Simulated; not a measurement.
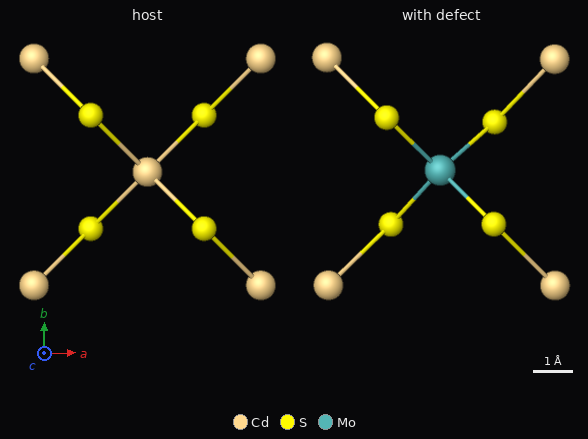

Left: perfect CdS. Right: the same region with one point defect, after relaxing the atoms in a supercell of 64 sites. Style: ball-and-stick. Shown: the atoms within 4.6 Å of one point, in a slice 3.4 Å thick across the line of sight, along the c axis.

Level of theory: DFT, PBEsol, PAW, plane waves. Settings: plane-wave cutoff 420 eV; k-point mesh 1 × 1 × 1; mesh shifted by (0.25, 0.25, 0.25); collinear spin. Fermi-Dirac smearing of 0.01 eV. A uniform background neutralises the charged cell. The axes drawn are those of the host's conventional cell.

What kind of defect was made?

A cadmium atom is replaced by molybdenum.

The charge state of the cell is +1.

What does the relaxation do around it?

In the host the Cd atom has 4 S at 2.52 Å; the Mo atom ends with 4 S at 2.33 to 2.37 Å. Of the host's atoms, a sulfur atom moves furthest from its site, by 0.22 Å. The Mo atom itself moves 0.07 Å from where it was put. The cell's net moment is 3.00 μB.

Limits of the set-up: the cell is charged, on a uniform background, and energies carry no finite-size correction.

Run time: the PBEsol relaxation behind this (64 atoms in its input) needed 7.1 s of wall time on one NVIDIA GB200 GPU, with 8 threads of Arm Neoverse V2. The machine was shared with other jobs. The program was a development build.
